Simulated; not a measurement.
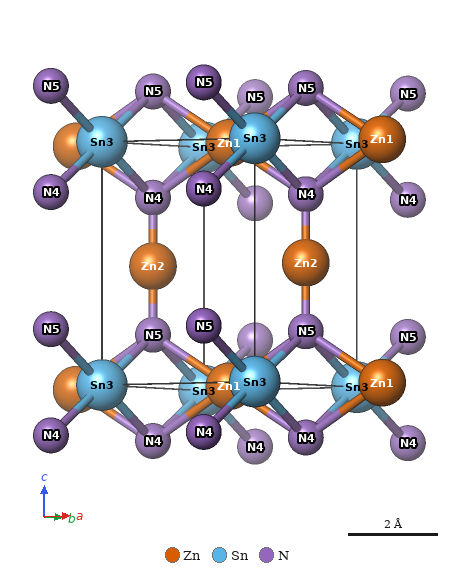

Solid Zn$_{2}$SnN$_{2}$ (a generated structure, set up in Pmmm) (coarse preliminary run), before the relaxation. A ball-and-stick model of the cell of the calculation, seen from a free direction.

Level of theory: DFT PBE, scalar-relativistic, plane waves, PAW.

The input:
```yaml
crystal:
  lattice:
    - [4.09711073, 0.0, 0.0]
    - [0.0, 4.24860055, 0.0]
    - [0.0, 0.0, 5.48797804]
  atoms:
    - { symbol: Zn, position: [0.5, 0.5, 0.0] }
    - { symbol: Zn, position: [0.0, 0.5, 0.5] }
    - { symbol: Sn, position: [0.0, 0.0, 0.0] }
    - { symbol: "N", position: [0.0, 0.5, 0.78170512] }
    - { symbol: "N", position: [0.0, 0.5, 0.21829488] }
basis:
  ecutwfc: 420
kpoints:
  mp_grid: { grid: [4, 4, 4] }
hamiltonian:
  xc: pbe
scf:
  occupations: { method: gaussian, width: 0.1 }
  lower_state_search: "off"
output:
  forces: true
  stress: true
  eigenvalues: true
relax:
  adjacent_minimum: "off"
  f_tol: 0.04
  max_steps: 70
  cell: { stress_tol: 0.4 }
```

Run as
```bash
dft run input.yaml --threads 1 --pin off --max-ram 2560MiB --backend cpu --events-out ev --progress --plain --runs-dir out
```

Q: What does the optimiser find from here?

A: The energy falls by 690 meV per atom in 13 accepted moves (16 points after the start). Largest force component: 9.1 eV/Å at the start, 0.0011 eV/Å at the end. The pressure goes from 15.40 to −0.05 GPa. The SCF was repeated 3 times at an unchanged geometry on a basis and grid sized afresh for the cell, which shifted the energy by 5.2 meV per atom at most. The largest moves relative to the cell, 0.080 Å, are those of N4 and N5. N5 goes along −c. Sn and Zn stay in place. Cell: a 4.097 → 3.208 Å (−21.7 %), b 4.249 → 4.732 Å (+11.4 %), c 5.488 → 6.225 Å (+13.4 %). Volume −1.1 %. Some distances before and after: Zn1–N4 2.373 → 2.052 Å, Zn2–N4 1.546 → 1.833 Å, Sn3–N4 2.439 → 2.690 Å. Among the angles between lasting bonds that change: N4–Zn1–N4 119.4° → 102.8°, Zn1–N4–Zn1 119.4° → 102.8°, N4–Zn1–N5 60.6° → 77.2°. The space group stays Pmmm (No. 47).

Final geometry:

```
CELL_PARAMETERS angstrom
3.20756 0.00000 0.00000
0.00000 4.73186 0.00000
0.00000 0.00000 6.22472
ATOMIC_POSITIONS crystal
Zn 0.50000 0.50000 0.00000
Zn 0.00000 0.50000 0.50000
Sn 0.00000 0.00000 0.00000
N 0.00000 0.50000 0.79448
N 0.00000 0.50000 0.20552
```

The end point in the same view:

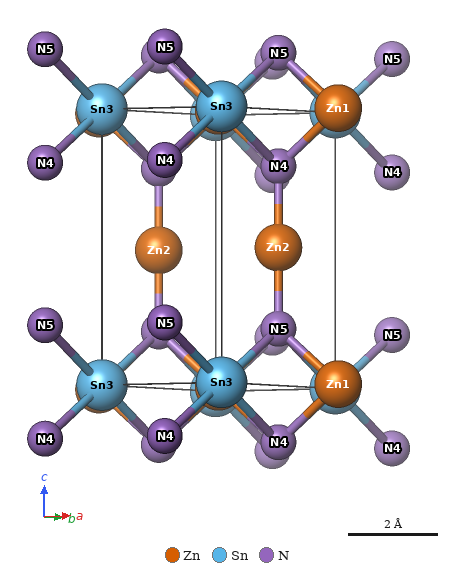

Limits of the set-up: the k-point mesh is coarse for a cell with partly filled bands.

Cost: the PBE cell relaxation behind this (5 atoms in its input) took 3 min (wall time) on one thread of Intel Xeon at 2.5 GHz (Skylake/Cascade Lake), with a peak memory of 0.44 GiB. The host was shared with other jobs. The program was a development build.
